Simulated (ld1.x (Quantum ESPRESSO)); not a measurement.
# An RRKJ potential for lutetium, from input to tests

Task: generate the file, and judge it by its errors in other configurations, its logarithmic derivatives, its ghosts and its cutoff.

Method: ld1.x (Quantum ESPRESSO) 7.5, PBE, scalar-relativistic.

15 further runs of the same task are left out: 10 that didn't finish, 5 set aside as unsound or not needed.

## 1. The design

Typed settings, in words:

```json
{
  "element": "lutetium (Lu, Z = 71)",
  "type": "norm-conserving RRKJ (Kleinman–Bylander form)",
  "frozen core": "[Kr] 4d10",
  "valence charge": "25",
  "reference configuration": "4f14 5s2 5p6 5d1 6s0 6p0 (charge +2)",
  "partial waves": "5s (bound): rc 2.00 bohr; 5d (bound): rc 1.70 bohr; 4f (bound): rc 1.20 bohr; 5p (bound): rc 2.05 bohr",
  "local potential": "the p channel",
  "core correction": "not asked for"
}
```

The nodes and maxima of the atom's own shells, from an earlier all-electron run, set the scale for the radii.

All-electron outer shells of the reference configuration (PBE, scalar-relativistic, ld1.x):

```csv
shell,level (eV),outermost node (bohr),outermost maximum (bohr)
4p,-372.87,0.25,0.47
4d,-206.61,0.23,0.48
5s,-75.77,0.57,1.04
5p,-46.33,0.61,1.19
4f,-24.31,–,0.47
6s,-16.48,1.40,2.79
5d,-15.06,0.68,1.73
6p,-11.40,1.68,3.49
```

## 2. Generating the potential

The input, Lu.in:

```
 &input
   title='Lu', zed=71., rel=1, dft='PBE', iswitch=3,
   config='[Xe] 4f14 5d1 6s0 6p0',
   nld=4, rlderiv=2.25, eminld=-8.0, emaxld=5.0, deld=0.04
 /
 &inputp
   pseudotype=2, tm=.false., rho0=0.02, lloc=1,
   nlcc=.false.,
   file_pseudopw='Lu.UPF', file_wfcaegen='ae.wfc', file_wfcncgen='nc.wfc', file_beta='beta', file_chi='chi'
 /
4
5S  1  0   2.00   0.00  2.00  2.00  0.0
5D  3  2   1.00   0.00  1.70  1.70  0.0
4F  4  3  14.00   0.00  1.20  1.20  0.0
5P  2  1   6.00   0.00  2.05  2.05  0.0
 &test
   configts(1)='4f14 5s2 5p6 5d1 6s0 6p0'
 /
```

Command:

```sh
ld1.x < Lu.in > Lu.out
```

The output, Lu.out (without the banner and most projector matrices):

```text
     Program LD1 v.7.5
     --------------------------- All-electron run ----------------------------

     Lu
     scalar relativistic calculation

     atomic number is 71.00
     dft =PBE   lsd =0 sic =0 latt =0  beta=0.20 tr2=1.0E-14
     Exchange-correlation= PBE
                           (   1   4   3   4   0   0   0)
     mesh =1271 r(mesh) = 100.71756 a.u. xmin = -7.00 dx = 0.01250
     1 Ry =  13.60569312 eV, c = 137.03599908

     n l     nl                  e(Ry)          e(Ha)          e(eV)
     1 0     1S 1( 2.00)     -4649.6244     -2324.8122    -63261.3629
     2 0     2S 1( 2.00)      -792.3661      -396.1831    -10780.6904
     2 1     2P 1( 6.00)      -697.1369      -348.5684     -9485.0301
     3 0     3S 1( 2.00)      -180.4022       -90.2011     -2454.4973
     3 1     3P 1( 6.00)      -151.8303       -75.9151     -2065.7560
     4 0     4S 1( 2.00)       -36.7784       -18.3892      -500.3958
     4 1     4P 1( 6.00)       -27.4055       -13.7028      -372.8709
     3 2     3D 1(10.00)      -117.5544       -58.7772     -1599.4089
     5 0     5S 1( 2.00)        -5.5692        -2.7846       -75.7726
     5 1     5P 1( 6.00)        -3.4054        -1.7027       -46.3323
     4 2     4D 1(10.00)       -15.1855        -7.5927      -206.6091
     4 3     4F 1(14.00)        -1.7868        -0.8934       -24.3106
     5 2     5D 1( 1.00)        -1.1071        -0.5536       -15.0630
     6 0     6S 1( 0.00)        -1.2110        -0.6055       -16.4760
     6 1     6P 1( 0.00)        -0.8377        -0.4189       -11.3978

     final scf error:  4.7E-15 reached in  31 iterations

     Etot =  -29125.180370 Ry,  -14562.590185 Ha, -396268.266269 eV

     Ekin =   31829.343243 Ry,   15914.671622 Ha,  433060.276472 eV
     Encl =  -71703.115725 Ry,  -35851.557863 Ha, -975570.588518 eV
     Eh   =   11348.245265 Ry,    5674.122632 Ha,  154400.742555 eV
     Exc  =    -599.653153 Ry,    -299.826576 Ha,   -8158.696778 eV

     normalization and overlap integrals

     s(1S/1S) =  1.000000  <r> =   0.0193  <r2> =    0.0005  r(max) =   0.0121
     s(2S/2S) =  1.000000  <r> =   0.0818  <r2> =    0.0079  r(max) =   0.0689
     s(2P/2P) =  1.000000  <r> =   0.0729  <r2> =    0.0065  r(max) =   0.0564
     s(3S/3S) =  1.000000  <r> =   0.2126  <r2> =    0.0517  r(max) =   0.1969
     s(3P/3P) =  1.000000  <r> =   0.2123  <r2> =    0.0523  r(max) =   0.1920
     s(4S/4S) =  1.000000  <r> =   0.4779  <r2> =    0.2579  r(max) =   0.4437
     s(4P/4P) =  1.000000  <r> =   0.5078  <r2> =    0.2935  r(max) =   0.4664
     s(3D/3D) =  1.000000  <r> =   0.1925  <r2> =    0.0434  r(max) =   0.1572
     s(5S/5S) =  1.000000  <r> =   1.1706  <r2> =    1.5432  r(max) =   1.0380
     s(5P/5P) =  1.000000  <r> =   1.3880  <r2> =    2.1909  r(max) =   1.1910
     s(4D/4D) =  1.000000  <r> =   0.5475  <r2> =    0.3481  r(max) =   0.4782
     s(4F/4F) =  1.000000  <r> =   0.7219  <r2> =    0.6908  r(max) =   0.4664
     s(5D/5D) =  1.000000  <r> =   2.2679  <r2> =    6.0850  r(max) =   1.7329
     s(6S/6S) =  1.000000  <r> =   3.1254  <r2> =   10.9366  r(max) =   2.7866
     s(6P/6P) =  1.000000  <r> =   3.9082  <r2> =   17.0989  r(max) =   3.4897

     ------------------------ End of All-electron run ------------------------

     --------------------- Generating NC pseudopotential ---------------------

      Generating local pot.: lloc=1, matching radius rcloc =   2.0500

      Wfc   5S  rcut= 1.988  Estimated cut-off energy=       14.13 Ry
      Using 4 Bessel functions for this wfc, rho(0) = 0.020
      This function has    0 nodes for 0 < r <    1.988

      Wfc   5D  rcut= 1.711  Estimated cut-off energy=       78.31 Ry
      This function has    0 nodes for 0 < r <    1.711

      Wfc   4F  rcut= 1.206  Estimated cut-off energy=      204.89 Ry
      This function has    0 nodes for 0 < r <    1.206

     ------------------- End of pseudopotential generation -------------------

     [... the all-electron block is printed once more ...]


     Computing logarithmic derivative in   2.23914

       Warning: n=4, l=3 expected 0 nodes, found 1
       Setting wfc to zero for this iteration
       (This warning will only be printed once per wavefunction)

       Warning: n=2, l=0 expected 1 nodes, found 2
       Setting wfc to zero for this iteration
       (This warning will only be printed once per wavefunction)

     Computing logarithmic derivative in   2.23914
     Computing the partial wave expansion
     R is outside the sphere for l=    0 j= 0.00
       no projector for channel:   1
     R is outside the sphere for l=    2 j= 0.00
     R is outside the sphere for l=    3 j= 0.00

     ---------------------- Testing the pseudopotential ----------------------

     Lu
     scalar relativistic calculation

     atomic number is 71.00   valence charge is 25.00
     dft =PBE   lsd =0 sic =0 latt =0  beta=0.20 tr2=1.0E-14
     mesh =1271 r(mesh) = 100.71756 xmin = -7.00 dx = 0.01250

     n l     nl             e AE (Ry)        e PS (Ry)    De AE-PS (Ry)
     4 3     4F   1(14.00)       -1.78679       -1.78679        0.00000
     1 0     5S   1( 2.00)       -5.56918       -5.56918       -0.00000
     2 1     5P   1( 6.00)       -3.40536       -3.40536        0.00000
     3 2     5D   1( 1.00)       -1.10711       -1.10711       -0.00000
     2 0     6S   1( 0.00)       -1.21097       -1.21097        0.00000
     3 1     6P   1( 0.00)       -0.83773       -0.85162        0.01389  !

     eps = 6.4E-15  iter = 34

     Etot =  -29125.180370 Ry,  -14562.590185 Ha, -396268.266269 eV
     Etotps =  -512.182579 Ry,    -256.091290 Ha,   -6968.598998 eV

     Ekin =     482.790093 Ry,     241.395047 Ha,    6568.693853 eV
     Encl =   -1052.950305 Ry,    -526.475153 Ha,  -14326.118724 eV
     Ehrt =     468.074607 Ry,     234.037304 Ha,    6368.479464 eV
     Ecxc =     -44.917982 Ry,     -22.458991 Ha,    -611.140277 eV
     Epseu=    -365.178993 Ry,    -182.589496 Ha,   -4968.513313 eV

     ---------------------- End of pseudopotential test ----------------------
```

Wall time 35 s (1 thread, shared host). This counts the later configuration tests of the new file too.

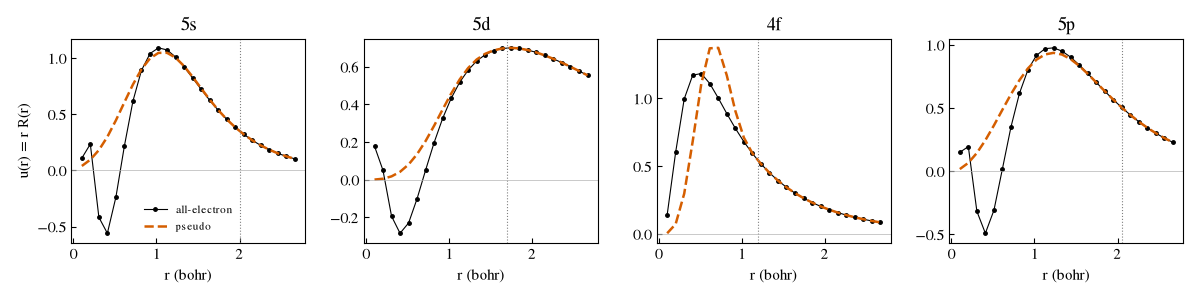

Bound waves of the atom and their pseudo partners (5s, 5d, 4f, 5p), with the matching radii dotted. The curves join 26 sampled radii, too few to resolve the innermost nodes.

(Continued in part 2 of 2.)
